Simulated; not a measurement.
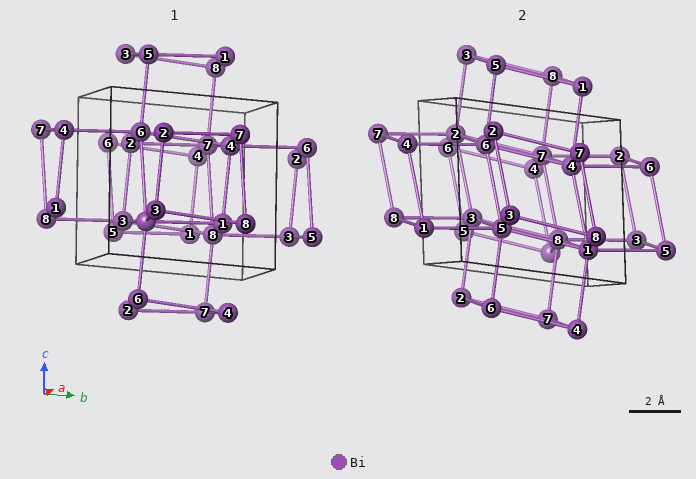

Two geometries of a crystal of Bi (built on the O_12 type), drawn at one scale. One is the start of a relaxation, the other its converged end. Style: ball-and-stick. Shown: the cell of the calculation, from a free direction.

All numbers below come from DFT PBE, scalar-relativistic, plane waves, PAW. (plane-wave cutoff 420 eV; k-point mesh 6 × 6 × 6; occupations gaussian; smearing width 0.1 eV; no spin polarisation; cell and atoms relaxed; force threshold 0.01 eV/Å; at most 80 steps)

Question: Which one is relaxed?

Answer: Structure 1 is the relaxed one. Case: O type (C2/m, No. 12). The energy falls by 0.545 eV per cell of the calculation in 13 accepted moves (15 points after the start). The largest force component goes from 0.098 to 0.0041 eV/Å. Pressure: 0.08 GPa at the start and 0.00 GPa at the end. The line search rejected the trial step at point 13 of the run. At 1 point the geometry stayed and the basis and grid were re-selected for the new cell (energy shift of 3.5 meV per cell of the calculation at most each time). The largest moves relative to the cell, 1.05 Å, are those of Bi1 and Bi2. Bi1 goes along [−1 −1 1]. The volume changes by +7.0 %, with a = b 6.589 → 6.682 Å (+1.4 %), c 6.575 → 6.678 Å (+1.6 %), α 98.7° → 93.5°, β 98.7° → 93.5°, γ 82.0° → 86.5°. Among the contacts that change: Bi1–Bi5 3.174 → 3.610 Å, Bi1–Bi4 3.183 → 3.606 Å, Bi1–Bi4 (another image) 3.526 → 3.104 Å, Bi3–Bi5 3.510 → 3.611 Å. Bond angles that change, for instance: Bi3–Bi2–Bi6 64.9° → 95.0°, Bi6–Bi2–Bi7 66.1° → 95.0°, Bi2–Bi6–Bi5 114.8° → 92.7°. The space group (tolerance 0.01 Å) goes from C2/m (No. 12) to R-3m (No. 166).

Time and hardware: the PBE cell relaxation behind this (8 atoms in its input) took 4.1 min of wall time on 4 threads (processor not recorded). The program was a development build.
